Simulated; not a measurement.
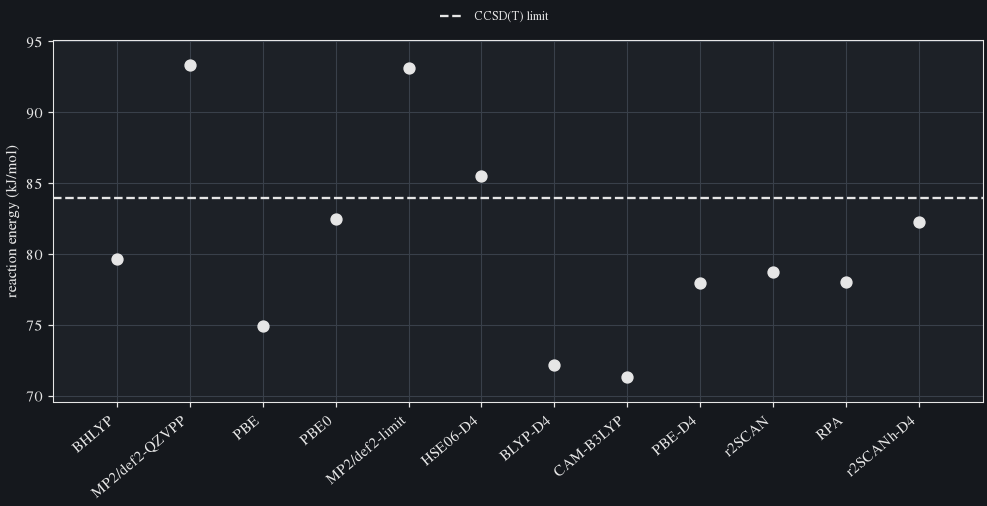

Electronic reaction energy of C₂H₉BSSi (CBS[SiH2]C) + CHF₃ (FC(F)F) → C₂H₅F₃Si (C[SiH2]C(F)(F)F) + CH₅BS (CBS) (SMILES in brackets) at several levels (functionals in def2-TZVPP unless a basis is named), isolated molecules at PBE0-D4 triple-zeta geometries, minima by their frequencies, no zero-point or thermal terms. The line is frozen-core CCSD(T) at the basis limit (MP2 extrapolated from triple and quadruple zeta, plus CCSD(T) less MP2 in a smaller set). RPA holds a correlation term that converges slowly with the basis, so part of the distance to the limit is basis error. No dispersion term is added to BHLYP, PBE, PBE0, CAM-B3LYP and r2SCAN. The distance of MP2/def2-QZVPP to the limit includes basis error.

Which level comes closest to the line (CCSD(T) limit), and which misses most?

Closest PBE0 (82.5 kJ/mol), against 83.9 kJ/mol; farthest CAM-B3LYP (71.3 kJ/mol).

What range do the values span, the line included?

From 71.3 kJ/mol (CAM-B3LYP) to 93.3 kJ/mol (MP2/def2-QZVPP).

Note: one conformer of each flexible molecule.
